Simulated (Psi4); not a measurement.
**CH2ClNSi: property calculation**

CH2ClNSi, computed with PBE/cc-pVTZ-DK, RKS, sfX2C (Psi4 1.11).

The geometry comes from this level: PBE0-D4/def2-TZVP.

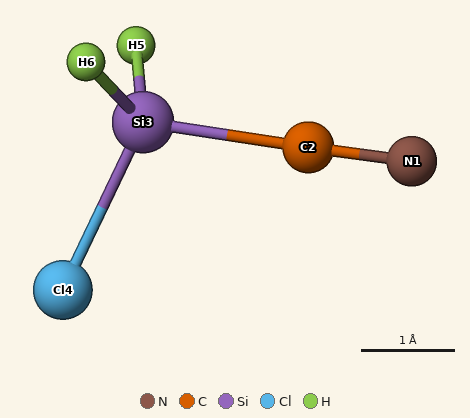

*The input geometry (ball-and-stick view, seen at a tilt; atoms are numbered from 1 in the order of the input).*

Bond lengths as drawn: Cl–Si 2.03 Å, C–N 1.15 Å, C–Si 1.85 Å and H–Si 1.47 Å.

The input (job.dat)
```
memory 1.6 GB

molecule {
  N      0.718400    -2.181700     0.871400
  C      0.411500    -1.147500     0.468400
  Si    -0.052400     0.521300    -0.167200
  Cl    -1.890800     0.388400    -1.028300
  H      0.951900     0.912500    -1.173900
  H     -0.096700     1.443000     0.983200
  symmetry c1
}

set {
  puream               true
  scf_type             df
  dft_radial_points    99
  dft_spherical_points 590
  relativistic         x2c
}

e_tot, wfn = energy("pbe/cc-pVTZ-DK", return_wfn=True)
oeprop(wfn, "DIPOLE", "QUADRUPOLE", "MULLIKEN_CHARGES", "LOWDIN_CHARGES", title="PBE")
```

Machine: 1 thread of Intel Xeon @ 2.60GHz (Ice Lake), 24 GiB of memory available, shared host.

Launched with:
```bash
psi4 job.dat job.out -n 1
```

What the program printed
```
Psi4 1.11 release

Relativistic analytic gradients are not implemented yet, re-routing to finite differences.

   => Loading Basis Set <=

    Name: CC-PVTZ-DK
    Role: ORBITAL
    Keyword: BASIS

         ---------------------------------------------------------
                                   SCF
                              RKS Reference
                        1 Threads,   1525 MiB Core
         ---------------------------------------------------------

  ==> Geometry <==

    Molecular point group: c1
    Full point group: C1

    Geometry (in Angstrom), charge = 0, multiplicity = 1:

       Center              X                  Y                   Z               Mass
    ------------   -----------------  -----------------  -----------------  -----------------
         N            1.287032767738    -2.030209033633     1.124304441235    14.003074004430
         C            0.980132767738    -0.996009033633     0.721304441235    12.000000000000
         SI           0.516232767738     0.672790966367     0.085704441235    27.976926534650
         CL          -1.322167232262     0.539890966367    -0.775395558765    34.968852682000
         H            1.520532767738     1.063990966367    -0.920995558765     1.007825032230
         H            0.471932767738     1.594490966367     1.236104441235     1.007825032230

  Running in c1 symmetry.

  Rotational constants: A =      0.38919  B =      0.08053  C =      0.06837 [cm^-1]
  Rotational constants: A =  11667.53486  B =   2414.15884  C =   2049.60985 [MHz]
  Nuclear repulsion =  175.856438503167283

  Charge       = 0
  Multiplicity = 1
  Electrons    = 46
  Nalpha       = 23
  Nbeta        = 23

  ==> Algorithm <==

  SCF Algorithm Type is DF.
  DIIS enabled.
  MOM disabled.
  Fractional occupation disabled.
  Guess Type is SAD.
  Energy threshold   = 1.00e-06
  Density threshold  = 1.00e-06
  Integral threshold = 1.00e-12

  ==> Primary Basis <==

  Basis Set: CC-PVTZ-DK
    Blend: CC-PVTZ-DK
    Number of shells: 56
    Number of basis functions: 156
    Number of Cartesian functions: 178
    Spherical Harmonics?: true
    Max angular momentum: 3

  ==> DFT Potential <==

   => LibXC <=

    Version 7.1.2

   => Composite Functional: PBE <=

    PBE GGA Exchange-Correlation Functional

    Deriv               =              1
    GGA                 =           TRUE
    Meta                =          FALSE

    Exchange Hybrid     =          FALSE
    MP2 Hybrid          =          FALSE

   => Exchange Functionals <=

    1.0000     XC_GGA_X_PBE

   => Correlation Functionals <=

    1.0000     XC_GGA_C_PBE

   => LibXC Density Thresholds  <==

    XC_GGA_C_PBE:  1.00E-12
    XC_GGA_X_PBE:  1.00E-15

   => Molecular Quadrature <=

    Radial Scheme          =       TREUTLER
    Pruning Scheme         =           NONE
    Nuclear Scheme         =       TREUTLER

    Blocking Scheme        =         OCTREE
    BS radius alpha        =              1
    Pruning alpha          =              1
    Radial Points          =             99
    Spherical Points       =            590
    Total Points           =         332846
    Total Blocks           =           2449
    Max Points             =            256
    Max Functions          =            156
    Weights Tolerance      =       1.00E-15

   => Loading Basis Set <=

    Name: (CC-PVTZ-DK AUX)
    Role: JKFIT
    Keyword: DF_BASIS_SCF

   => Loading Basis Set <=

    Name: (CC-PVTZ-DK AUX)
    Role: DECON
    Keyword: BASIS_RELATIVISTIC

  ==> Integral Setup <==

  DFHelper Memory: AOs need 0.086 GiB; user supplied 0.086 GiB.
  SCF_SUBTYPE=INCORE selected. In-core MEM_DF algorithm will be used.
  Using in-core AOs.

  ==> MemDFJK: Density-Fitted J/K Matrices <==

    J tasked:                   Yes
    K tasked:                    No
    wK tasked:                   No
    Memory [MiB]:                87
    Algorithm:                 Core
    Schwarz Cutoff:           1E-12
    Mask sparsity (%):       1.6108
    Fitting Condition:        1E-10

   => Auxiliary Basis Set <=

  Basis Set: (CC-PVTZ-DK AUX)
    Blend: DEF2-UNIVERSAL-JKFIT
    Number of shells: 138
    Number of basis functions: 444
    Number of Cartesian functions: 532
    Spherical Harmonics?: true
    Max angular momentum: 4

  Cached 50.0% of DFT collocation blocks in 0.595 [GiB].

 OEINTS: Using relativistic (X2C) overlap, kinetic, and potential integrals.
         ------------------------------------------------------------
         Spin-Free X2C Integrals at the One-Electron Level (SFX2C-1e)
         ------------------------------------------------------------

  ==> X2C Options <==

    Computational Basis: CC-PVTZ-DK
    X2C Basis: (CC-PVTZ-DK AUX)
    The X2C Hamiltonian will be computed in the X2C Basis

    Comparing only 156 out of 234 elements of H_Dirac

    The 1-norm of |H_X2C - H_Dirac| is: 82.840679058980

    WARNING: The X2C and Dirac Hamiltonians have substatially different eigenvalues!
             This is probably caused by the recontraction of the basis set.

  Minimum eigenvalue in the overlap matrix is 1.0933655255E-03.
  Reciprocal condition number of the overlap matrix is 2.0691089163E-04.
    Using symmetric orthogonalization.

  ==> Pre-Iterations <==

  SCF Guess: Superposition of Atomic Densities via on-the-fly atomic UHF (no occupation information).

   -------------------------
    Irrep   Nso     Nmo
   -------------------------
     A        156     156
   -------------------------
    Total     156     156
   -------------------------

  ==> Iterations <==

                           Total Energy        Delta E     RMS |[F,P]|

   @DF-RKS iter SAD:  -845.02388376088288   -8.45024e+02   0.00000e+00
   @DF-RKS iter   1:  -845.24474777111391   -2.20864e-01   4.54677e-03 DIIS/ADIIS
   @DF-RKS iter   2:  -844.86509903317722    3.79649e-01   6.73128e-03 DIIS/ADIIS
   @DF-RKS iter   3:  -845.31272626802627   -4.47627e-01   3.75269e-03 DIIS/ADIIS
   @DF-RKS iter   4:  -845.46572929941158   -1.53003e-01   7.75665e-04 DIIS/ADIIS
   @DF-RKS iter   5:  -845.47219813027868   -6.46883e-03   2.74154e-04 DIIS/ADIIS
   @DF-RKS iter   6:  -845.47301253959802   -8.14409e-04   7.55361e-05 DIIS
   @DF-RKS iter   7:  -845.47308615499742   -7.36154e-05   1.89043e-05 DIIS
   @DF-RKS iter   8:  -845.47309023864716   -4.08365e-06   6.13963e-06 DIIS
   @DF-RKS iter   9:  -845.47309071475593   -4.76109e-07   1.16580e-06 DIIS
   @DF-RKS iter  10:  -845.47309073193981   -1.71839e-08   2.47940e-07 DIIS
  Energy and wave function converged.

  ==> Post-Iterations <==

   Electrons on quadrature grid:
      Ntotal   =   45.9999999638 ; deviation = -3.622e-08

    Orbital Energies [Eh]
    ---------------------

    Doubly Occupied:

       1A   -101.067445     2A    -65.651305     3A    -14.013199
       4A     -9.927131     5A     -9.266787     6A     -7.028987
       7A     -7.022456     8A     -7.022258     9A     -5.151948
      10A     -3.539904    11A     -3.537776    12A     -3.535701
      13A     -0.842973    14A     -0.789712    15A     -0.563131
      16A     -0.432805    17A     -0.386302    18A     -0.379557
      19A     -0.333729    20A     -0.325973    21A     -0.325741
      22A     -0.308300    23A     -0.303221

    Virtual:

      24A     -0.083531    25A     -0.062514    26A     -0.018543
      27A      0.001957    28A      0.020781    29A      0.055371
      30A      0.090340    31A      0.136858    32A      0.143213
      33A      0.150362    34A      0.192336    35A      0.213547
      36A      0.231400    37A      0.237857    38A      0.267928
      39A      0.291784    40A      0.312258    41A      0.313588
      42A      0.347198    43A      0.349834    44A      0.372133
      45A      0.394477    46A      0.426340    47A      0.448213
      48A      0.457648    49A      0.479444    50A      0.519539
      51A      0.543204    52A      0.547261    53A      0.550696
      54A      0.566979    55A      0.601125    56A      0.628634
      57A      0.675218    58A      0.725987    59A      0.768075
      60A      0.805998    61A      0.810447    62A      0.834873
      63A      0.873931    64A      0.918023    65A      0.934821
      66A      0.976781    67A      0.980004    68A      0.993003
      69A      1.047236    70A      1.089026    71A      1.092522
      72A      1.156141    73A      1.169052    74A      1.190917
      75A      1.267741    76A      1.304873    77A      1.319022
      78A      1.343610    79A      1.358063    80A      1.383492
      81A      1.405502    82A      1.471308    83A      1.683490
      84A      1.690911    85A      1.780000    86A      1.832502
      87A      1.835541    88A      1.892153    89A      1.910568
      90A      1.928705    91A      1.969143    92A      1.975841
      93A      1.995791    94A      2.027313    95A      2.058156
      96A      2.062879    97A      2.089311    98A      2.127114
      99A      2.165259   100A      2.166717   101A      2.197416
     102A      2.260655   103A      2.337524   104A      2.347527
     105A      2.367964   106A      2.432398   107A      2.573889
     108A      2.574260   109A      2.711228   110A      2.717684
     111A      2.762431   112A      2.793873   113A      2.848899
     114A      2.858116   115A      2.887789   116A      2.946658
     117A      2.987526   118A      3.047315   119A      3.140950
     120A      3.185028   121A      3.209088   122A      3.234757
     123A      3.273496   124A      3.310892   125A      3.366514
     126A      3.396692   127A      3.406352   128A      3.467630
     129A      3.504493   130A      3.581761   131A      3.590082
     132A      3.777541   133A      3.780044   134A      3.856790
     135A      3.859689   136A      3.870190   137A      3.964913
     138A      3.970410   139A      3.979168   140A      4.124421
     141A      4.210279   142A      4.380948   143A      4.391708
     144A      4.493976   145A      4.497876   146A      4.553986
     147A      4.821507   148A      4.849507   149A      4.852082
     150A      5.100918   151A      5.502686   152A      5.564669
     153A      5.565712   154A      5.649929   155A      6.622859
     156A     14.514773

    Final Occupation by Irrep:
              A
    DOCC [    23 ]
    NA   [    23 ]
    NB   [    23 ]

  @DF-RKS Final Energy:  -845.47309073193981

   => Energetics <=

    Nuclear Repulsion Energy =            175.8564385031672828
    One-Electron Energy =               -1515.1874682642810512
    Two-Electron Energy =                 555.8117839311216812
    DFT Exchange-Correlation Energy =     -61.9538449019477326
    Empirical Dispersion Energy =           0.0000000000000000
    VV10 Nonlocal Energy =                  0.0000000000000000
    Total Energy =                       -845.4730907319398057

Computation Completed

Properties will be evaluated at   0.000000,   0.000000,   0.000000 [a0]

Properties computed using the SCF density matrix

 Multipole Moments:

 ------------------------------------------------------------------------------------
     Multipole            Electronic (a.u.)      Nuclear  (a.u.)        Total (a.u.)
 ------------------------------------------------------------------------------------

 L = 1.  Multiply by 2.5417464519 to convert [e a0] to [Debye]
 Dipole X            :         -3.1047658            3.0857476           -0.0190182
 Dipole Y            :         -0.8983560            2.0185761            1.1202200
 Dipole Z            :         -1.2880520            1.0038306           -0.2842214
 Magnitude           :                                                    1.1558704

 ------------------------------------------------------------------------------------

	total time  =         29 seconds =       0.48 minutes

Properties will be evaluated at   0.000000,   0.000000,   0.000000 [a0]

Properties computed using the PBE density matrix

 Multipole Moments:

 ------------------------------------------------------------------------------------
     Multipole            Electronic (a.u.)      Nuclear  (a.u.)        Total (a.u.)
 ------------------------------------------------------------------------------------

 L = 1.  Multiply by 2.5417464519 to convert [e a0] to [Debye]
 Dipole X            :         -3.1047658            3.0857476           -0.0190182
 Dipole Y            :         -0.8983560            2.0185761            1.1202200
 Dipole Z            :         -1.2880520            1.0038306           -0.2842214
 Magnitude           :                                                    1.1558704

 L = 2.  Multiply by 1.3450342976 to convert [e a0^2] to [Debye ang]
 Quadrupole XX       :       -218.8445962          190.4911981          -28.3533982
 Quadrupole XY       :        106.8481834         -103.7402539            3.1079294
 Quadrupole XZ       :       -114.0983210          112.8519620           -1.2463590
 Quadrupole YY       :       -209.0943326          177.7361431          -31.3581895
 Quadrupole YZ       :         93.9373186          -91.4441742            2.4931444
 Quadrupole ZZ       :       -116.6760529           88.0987946          -28.5772584
 Traceless XX        :        -37.3062690           38.3824862            1.0762172
 Traceless YY        :        -27.5560054           25.6274312           -1.9285742
 Traceless ZZ        :         64.8622743          -64.0099174            0.8523570

 ------------------------------------------------------------------------------------
  Mulliken Charges: (a.u.)
   Center  Symbol    Alpha    Beta     Spin     Total
       1     N     3.51046  3.51046  0.00000 -0.02092
       2     C     3.09710  3.09710  0.00000 -0.19419
       3    SI     6.80946  6.80946  0.00000  0.38107
       4    CL     8.57677  8.57677  0.00000 -0.15353
       5     H     0.50311  0.50311  0.00000 -0.00622
       6     H     0.50310  0.50310  0.00000 -0.00620

   Total alpha = 23.00000, Total beta = 23.00000, Total charge =  0.00000

  Lowdin Charges: (a.u.)
   Center  Symbol    Alpha    Beta     Spin     Total
       1     N     3.42499  3.42499  0.00000  0.15002
       2     C     3.13670  3.13670  0.00000 -0.27341
       3    SI     6.96923  6.96923  0.00000  0.06153
       4    CL     8.37549  8.37549  0.00000  0.24902
       5     H     0.54679  0.54679  0.00000 -0.09357
       6     H     0.54680  0.54680  0.00000 -0.09359

  Total alpha = 23.00000, Total beta = 23.00000, Total charge =  0.00000

    Psi4 run time: 0:00:29.48
```

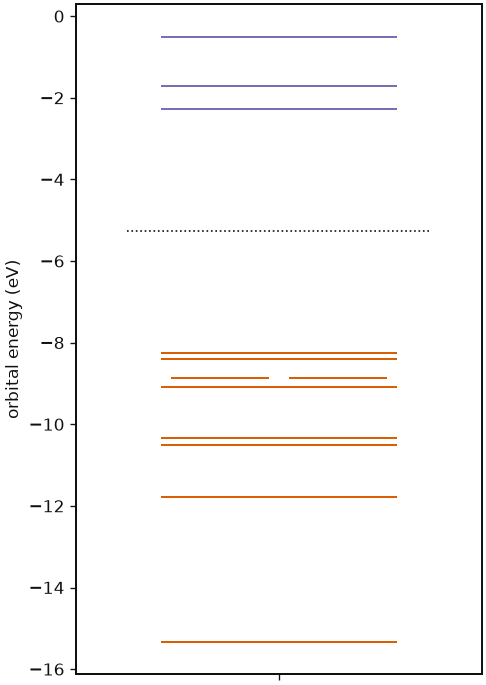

*Orbital energies near the frontier; the dotted line parts filled from empty levels, and levels within 0.02 eV of each other stand side by side.*

Highest filled −8.25 eV, lowest empty −2.27 eV, 5.98 eV apart.

Results in brief

```csv
quantity,value
outcome,converged
total energy,−845.473091 hartree
basis functions,156
HOMO,−8.25 eV
LUMO,−2.27 eV
dipole moment,2.94 D
wall time,31 s
peak memory,1 GiB
```
